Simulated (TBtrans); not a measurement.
# Transmission: Bi chain with one bond drawn out by 0.3 Å

The transmission of a Bi chain with one bond drawn out by 0.3 Å, at zero bias (PBE in SIESTA and TBtrans, SZP basis). The grey steps count the channels that the perfect lead has open at each energy, the most that could pass. The atoms stand where they were built, without relaxation. Spin–orbit coupling is left out, which changes the bands of Bi strongly. Both spins are treated alike.

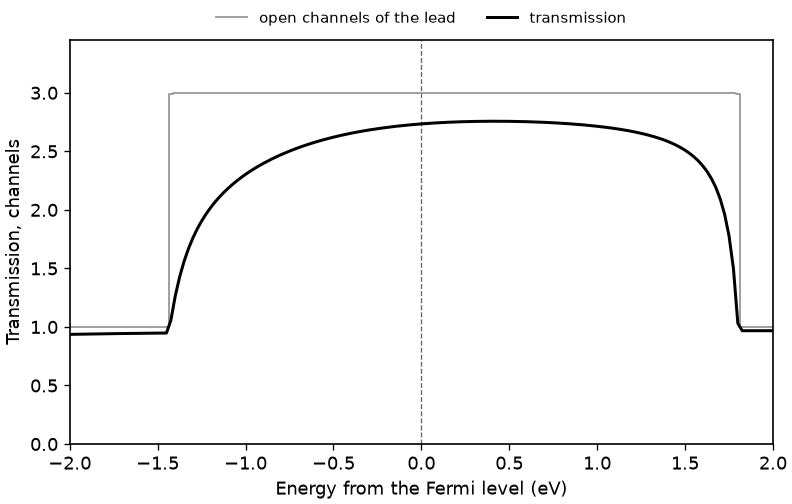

At the Fermi level the lead offers three channels for each spin, of which 2.73 get through. That makes a conductance of 2.73 G₀ (G₀ = 2e²/h). The leads are straight, evenly spaced chains, which a free chain of such atoms needn't be.

Unless a measurement is named, the values are calculated.

Run time: 2.7 s on 2 MPI ranks of Intel Xeon Platinum 8259CL at 2.50GHz (Skylake/Cascade Lake), shared host (TBtrans, transmission, PBE, Bi, 10 atoms, k-mesh 1×1×2, basis SZP, transverse mesh 1×1). The earlier runs whose files it reads are not counted.
